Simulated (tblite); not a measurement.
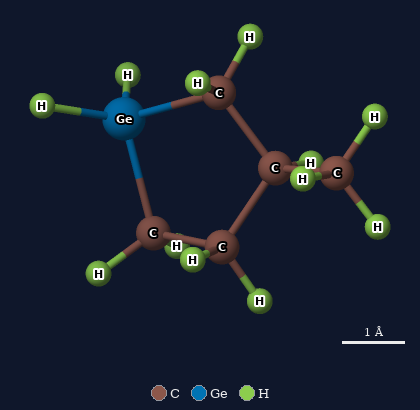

The structure as given in the input (ball-and-stick view, seen at a tilt). Sticks mark near contacts. Bond lengths as drawn: C–C 1.53 to 1.55 Å, C–Ge 1.92 Å, C–H 1.10 to 1.13 Å and Ge–H 1.56 Å.

C₅H₁₂Ge: geometry relaxation

The run: geometry relaxation of C₅H₁₂Ge. Method and program: GFN2-xTB geometry optimisation, gas phase (tblite 0.8.0).

**Input**
```
{"job": {"xc": "GFN2-xTB", "basis": "xTB", "kind": "relax"}, "charge": 0, "multiplicity": 1}
C      2.202900    -0.151700    -0.018100
C      0.735500    -0.043900    -0.496200
C     -0.112700    -1.188400     0.103800
C     -1.594800    -0.907100    -0.216700
Ge    -1.786300     1.001300    -0.131000
C      0.114200     1.300700    -0.108200
H      2.630500    -1.116400    -0.340200
H      2.263600    -0.069700     1.093900
H      2.800400     0.666600    -0.466200
H      0.722400    -0.141400    -1.591700
H      0.179600    -2.167100    -0.327300
H      0.008600    -1.227900     1.206300
H     -2.262100    -1.405200     0.544300
H     -1.837800    -1.266900    -1.234800
H     -2.436300     1.557400    -1.434100
H     -2.451700     1.472500     1.193500
H      0.410700     1.604500     0.927600
H      0.404600     2.089000    -0.828100
```

The first line tells a small driver script what to run in tblite; the rest is the geometry in Å.

Command:
```bash
OMP_NUM_THREADS=1 python <driver script> task.json out
```

**What the program printed**
```
step      E/eV     max force
  0    -509.63092    1.547
  1    -509.75946    0.549
  2    -509.80766    0.436
  3    -509.83020    0.380
  4    -509.85603    0.408
  5    -509.87102    0.271
  6    -509.88531    0.374
  7    -509.89654    0.350
  8    -509.90447    0.207
  9    -509.90799    0.094
 10    -509.90958    0.084
 11    -509.91068    0.083
 12    -509.91198    0.098
 13    -509.91328    0.095
 14    -509.91435    0.079
 15    -509.91510    0.060
 16    -509.91570    0.059
 17    -509.91630    0.063
 18    -509.91696    0.065
 19    -509.91774    0.083
 20    -509.91864    0.079
 21    -509.91964    0.083
 22    -509.92065    0.086
 23    -509.92155    0.077
 24    -509.92225    0.073
 25    -509.92281    0.069
 26    -509.92335    0.062
 27    -509.92398    0.082
 28    -509.92471    0.110
 29    -509.92539    0.090
 30    -509.92589    0.047
 31    -509.92626    0.038
 32    -509.92658    0.055
 33    -509.92686    0.053
 34    -509.92705    0.027
 35    -509.92717    0.025
 36    -509.92729    0.031
 37    -509.92746    0.045
 38    -509.92766    0.039
 39    -509.92782    0.021
 40    -509.92790    0.016
 41    -509.92795    0.024
 42    -509.92800    0.025
 43    -509.92806    0.017
 44    -509.92809    0.012
 45    -509.92811    0.009
 46    -509.92813    0.011
 47    -509.92814    0.011
 48    -509.92815    0.006
 49    -509.92816    0.005
 50    -509.92816    0.005
 51    -509.92817    0.007
 52    -509.92817    0.009
 53    -509.92818    0.008
 54    -509.92818    0.005
 55    -509.92819    0.005
 56    -509.92819    0.008
 57    -509.92820    0.009
 58    -509.92820    0.009
 59    -509.92821    0.005
 60    -509.92821    0.006
 61    -509.92822    0.006
 62    -509.92822    0.008
 63    -509.92822    0.006
 64    -509.92823    0.009
 65    -509.92824    0.013
 66    -509.92825    0.011
 67    -509.92826    0.010
 68    -509.92827    0.006
 69    -509.92828    0.009
 70    -509.92829    0.014
 71    -509.92830    0.012
 72    -509.92831    0.007
 73    -509.92831    0.005
 74    -509.92831    0.004
 75    -509.92832    0.004
 76    -509.92832    0.004
 77    -509.92832    0.003
 78    -509.92832    0.003
 79    -509.92832    0.003
```

**Trajectory as extended XYZ (Å, eV, eV/Å), 6 of the 12 frames kept, from step=0 to step=79**
```
18
Properties=species:S:1:pos:R:3:forces:R:3 step=0 energy=-509.63092
C     2.2029   -0.1517   -0.0181   -0.0610   0.1870   0.0300
C     0.7355   -0.0439   -0.4962    0.5780  -0.3540   0.5210
C    -0.1127   -1.1884    0.1038   -0.2810  -0.0180  -0.0830
C    -1.5948   -0.9071   -0.2167   -0.4410  -1.4130   0.4400
Ge   -1.7863    1.0013   -0.1310   -1.1690   1.0120  -0.0610
C     0.1142    1.3007   -0.1082    0.8480   0.6550   0.2440
H     2.6305   -1.1164   -0.3402   -0.1460   0.4530   0.2390
H     2.2636   -0.0697    1.0939   -0.0520  -0.1010  -0.9050
H     2.8004    0.6666   -0.4662   -0.2820  -0.4730   0.3060
H     0.7224   -0.1414   -1.5917   -0.0570   0.0050   0.1910
H     0.1796   -2.1671   -0.3273    0.0040   0.4860   0.3350
H     0.0086   -1.2279    1.2063    0.1080   0.0710  -0.6050
H    -2.2621   -1.4052    0.5443    0.5920   0.1070  -0.9770
H    -1.8378   -1.2669   -1.2348   -0.0010  -0.0580   0.6000
H    -2.4363    1.5574   -1.4341    0.0300  -0.0690   0.7180
H    -2.4517    1.4725    1.1935    0.0470  -0.0300  -0.6930
H     0.4107    1.6045    0.9276    0.0940  -0.1730  -0.8600
H     0.4046    2.0890   -0.8281    0.1880  -0.2880   0.5600
18
Properties=species:S:1:pos:R:3:forces:R:3 step=14 energy=-509.91435
C     2.1870   -0.1588   -0.0333    0.0320  -0.0010   0.0110
C     0.7381   -0.0498   -0.4890   -0.0030   0.0150  -0.0240
C    -0.1183   -1.1738    0.1043   -0.0220   0.0110   0.0430
C    -1.5976   -0.9508   -0.2137   -0.0100  -0.0030  -0.0120
Ge   -1.8088    1.0196   -0.1339   -0.0200   0.0200   0.0000
C     0.1489    1.3098   -0.1026   -0.0430   0.0260   0.0200
H     2.6217   -1.1096   -0.3320    0.0040  -0.0300  -0.0270
H     2.2441   -0.0818    1.0504    0.0090  -0.0150   0.0350
H     2.7838    0.6438   -0.4602    0.0170   0.0050  -0.0360
H     0.7011   -0.1413   -1.5785   -0.0080  -0.0160  -0.0770
H     0.2208   -2.1402   -0.2776   -0.0060   0.0210   0.0370
H     0.0158   -1.1778    1.1873    0.0260   0.0220   0.0590
H    -2.2307   -1.4957    0.4862    0.0140   0.0090  -0.0570
H    -1.8292   -1.3140   -1.2156    0.0000   0.0090  -0.0060
H    -2.5258    1.6142   -1.3209    0.0180  -0.0200   0.0210
H    -2.5338    1.5408    1.0830    0.0250  -0.0220  -0.0260
H     0.4740    1.5839    0.9029   -0.0180  -0.0180  -0.0030
H     0.4999    2.0877   -0.7802   -0.0140  -0.0110   0.0400
18
Properties=species:S:1:pos:R:3:forces:R:3 step=28 energy=-509.92471
C     2.1926   -0.1717   -0.0630   -0.0240   0.0130  -0.0170
C     0.7339   -0.0462   -0.4929   -0.0110   0.0140   0.0260
C    -0.1197   -1.1503    0.1410   -0.0040   0.0190   0.0110
C    -1.5891   -0.9501   -0.2290    0.0110  -0.0050  -0.0270
Ge   -1.8184    1.0184   -0.1413    0.0890  -0.0640   0.0030
C     0.1412    1.3092   -0.0885    0.0280  -0.0110   0.0080
H     2.6040   -1.1294   -0.3779   -0.0030   0.0230   0.0060
H     2.2717   -0.1026    1.0214    0.0040  -0.0110  -0.0260
H     2.7949    0.6227   -0.4991   -0.0100  -0.0030  -0.0190
H     0.6741   -0.1491   -1.5839   -0.0120   0.0140   0.0470
H     0.2353   -2.1348   -0.1750   -0.0140   0.0290   0.0230
H    -0.0064   -1.0826    1.2260   -0.0110  -0.0280   0.0120
H    -2.2442   -1.5218    0.4273    0.0230   0.0290  -0.0170
H    -1.7645   -1.2972   -1.2479   -0.0170  -0.0050  -0.0160
H    -2.5340    1.6083   -1.3256   -0.0070   0.0150  -0.0160
H    -2.5336    1.5255    1.0806   -0.0280   0.0080   0.0170
H     0.4472    1.5465    0.9327   -0.0070   0.0000  -0.0080
H     0.5062    2.1117   -0.7281   -0.0080  -0.0380  -0.0070
18
Properties=species:S:1:pos:R:3:forces:R:3 step=50 energy=-509.92816
C     2.1959   -0.1717   -0.0811    0.0000   0.0000  -0.0020
C     0.7288   -0.0483   -0.4741    0.0010  -0.0010  -0.0010
C    -0.1249   -1.1468    0.1663    0.0010   0.0000   0.0000
C    -1.5839   -0.9517   -0.2429   -0.0030   0.0010  -0.0010
Ge   -1.8126    1.0150   -0.1437   -0.0030  -0.0010   0.0000
C     0.1445    1.3084   -0.0697    0.0010  -0.0040   0.0010
H     2.6016   -1.1277   -0.4068    0.0000   0.0010   0.0020
H     2.3061   -0.1025    0.9999   -0.0010   0.0020  -0.0030
H     2.7825    0.6231   -0.5374    0.0000   0.0010   0.0010
H     0.6470   -0.1518   -1.5628   -0.0020   0.0010   0.0000
H     0.2380   -2.1341   -0.1274    0.0030  -0.0020   0.0000
H    -0.0363   -1.0666    1.2528    0.0010   0.0010   0.0010
H    -2.2551   -1.5233    0.3949   -0.0010  -0.0010   0.0050
H    -1.7335   -1.2964   -1.2669   -0.0030   0.0020  -0.0040
H    -2.5131    1.6218   -1.3312    0.0040  -0.0020  -0.0010
H    -2.5541    1.5059    1.0722    0.0010   0.0010  -0.0030
H     0.4486    1.5492    0.9505    0.0020   0.0010   0.0020
H     0.5117    2.1037   -0.7159    0.0000   0.0000   0.0040
18
Properties=species:S:1:pos:R:3:forces:R:3 step=64 energy=-509.92823
C     2.1956   -0.1706   -0.0830    0.0010   0.0000  -0.0010
C     0.7281   -0.0488   -0.4746   -0.0020   0.0020   0.0010
C    -0.1249   -1.1478    0.1658    0.0000   0.0000   0.0000
C    -1.5848   -0.9521   -0.2415    0.0060  -0.0070   0.0010
Ge   -1.8119    1.0148   -0.1435   -0.0020  -0.0010  -0.0020
C     0.1449    1.3070   -0.0663   -0.0050   0.0040   0.0020
H     2.6027   -1.1267   -0.4062   -0.0020  -0.0040  -0.0010
H     2.3059   -0.0982    0.9976    0.0030  -0.0010   0.0010
H     2.7810    0.6238   -0.5414    0.0010   0.0020  -0.0010
H     0.6442   -0.1501   -1.5633    0.0010  -0.0020   0.0000
H     0.2384   -2.1350   -0.1287   -0.0040   0.0030   0.0010
H    -0.0353   -1.0681    1.2525    0.0020  -0.0010  -0.0040
H    -2.2552   -1.5233    0.3979    0.0020   0.0030   0.0020
H    -1.7366   -1.2974   -1.2652    0.0000   0.0030   0.0010
H    -2.5046    1.6199   -1.3362   -0.0020   0.0000  -0.0010
H    -2.5580    1.5098    1.0680    0.0000   0.0000  -0.0030
H     0.4496    1.5445    0.9546   -0.0020   0.0000   0.0010
H     0.5121    2.1045   -0.7098    0.0030  -0.0010   0.0020
18
Properties=species:S:1:pos:R:3:forces:R:3 step=79 energy=-509.92832
C     2.1964   -0.1702   -0.0872    0.0000   0.0010   0.0000
C     0.7275   -0.0471   -0.4732    0.0000   0.0000   0.0000
C    -0.1237   -1.1482    0.1658   -0.0010   0.0000  -0.0010
C    -1.5845   -0.9523   -0.2377   -0.0010   0.0010   0.0000
Ge   -1.8122    1.0153   -0.1479    0.0000  -0.0020   0.0000
C     0.1441    1.3068   -0.0591    0.0010   0.0000   0.0010
H     2.6000   -1.1282   -0.4096   -0.0010   0.0010   0.0000
H     2.3120   -0.0947    0.9927    0.0000  -0.0030   0.0000
H     2.7810    0.6220   -0.5504    0.0010   0.0010   0.0000
H     0.6406   -0.1451   -1.5620    0.0000  -0.0010   0.0000
H     0.2387   -2.1344   -0.1326    0.0000  -0.0010   0.0000
H    -0.0312   -1.0721    1.2524    0.0000   0.0010   0.0000
H    -2.2536   -1.5201    0.4061    0.0010   0.0010   0.0000
H    -1.7402   -1.3010   -1.2596    0.0010  -0.0010   0.0010
H    -2.4972    1.6149   -1.3479    0.0010   0.0000   0.0000
H    -2.5660    1.5166    1.0559   -0.0010   0.0000   0.0000
H     0.4424    1.5363    0.9655    0.0010   0.0010   0.0010
H     0.5171    2.1079   -0.6946   -0.0010   0.0010   0.0000
```

**Key numbers**

- outcome: converged
- total energy: −509.9283 eV
- hardware: 1 CPU thread, shared host
- peak memory: 0.18 GiB

The GFN2-xTB geometry optimisation behind this (18 atoms in its input) took 0.32 s of wall time on one thread of AMD EPYC 9R45. The machine was shared, so the time is rough.
